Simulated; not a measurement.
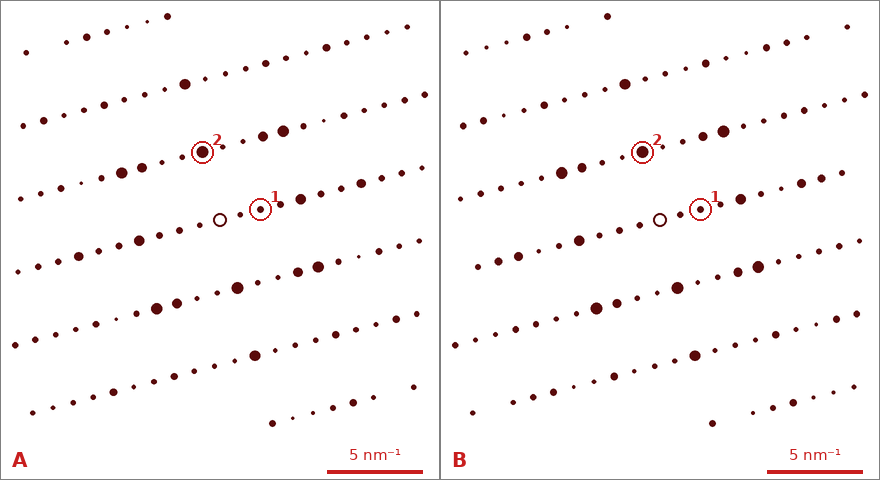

Kinematic electron diffraction patterns (300 kV, B = 0.5 Å², same scale) along [110] of the run's own cell, for the start and the end of one relaxation of CaLuBi2O4 with DFT, PAW plane waves, pbe. k mesh 8×8×4. The start is a generated model structure, and the relaxation ends in the nearest stationary point of its symmetry, not necessarily the ground state. Spot 1 is 0 0 -2 and spot 2 is -1 1 0 in both.

Start structure:

```yaml
crystal:
  lattice:
    - [3.80087, 0.00000, 0.00000]
    - [0.00000, 3.80087, 0.00000]
    - [0.00000, 0.00000, 9.02518]
  atoms:
    - { symbol: Lu, position: [0.00000, 0.00000, 0.00000] }
    - { symbol: Bi, position: [0.50000, 0.50000, 0.72930] }
    - { symbol: Bi, position: [0.50000, 0.50000, 0.27070] }
    - { symbol: O, position: [0.50000, 0.00000, 0.85400] }
    - { symbol: O, position: [0.00000, 0.50000, 0.85400] }
    - { symbol: O, position: [0.50000, 0.00000, 0.14600] }
    - { symbol: O, position: [0.00000, 0.50000, 0.14600] }
    - { symbol: Ca, position: [0.00000, 0.00000, 0.50000] }
```

> Which pattern belongs to the start structure, and which to the relaxed one?

B is the start: its cell gives d(1) = 4.513 Å, d(2) = 2.688 Å and an angle of 90.0°. The spot positions hardly differ, so the intensities decide: those computed from the start structure match B, and A is the relaxed structure.

> Name reflections whose intensity changes strongly on relaxation.

0 0 3 goes from 4 to 11 % of the strongest spot; 0 0 8 goes from 18 to 7.5 % of the strongest spot; 0 0 5 goes from 5.7 to 12 % of the strongest spot.

> What did the relaxation do to the structure and the energy?

The cell was held fixed; with the mean shift removed, the atoms moved by up to 0.08 Å relative to the cell; the space group stayed P4/mmm (No. 123); the free energy fell by 12 meV an atom.

Cost: the run behind this (8 atoms in its input) needed 88 s (wall time) on 2 threads of Arm Neoverse V1, with a peak memory of 0.61 GiB. The command was `dft run input.yaml --threads 2 --pin off --max-ram 3584MiB --backend cpu --events-out ev --progress --plain --runs-dir out`. The host was shared with other jobs. The program was a development build.
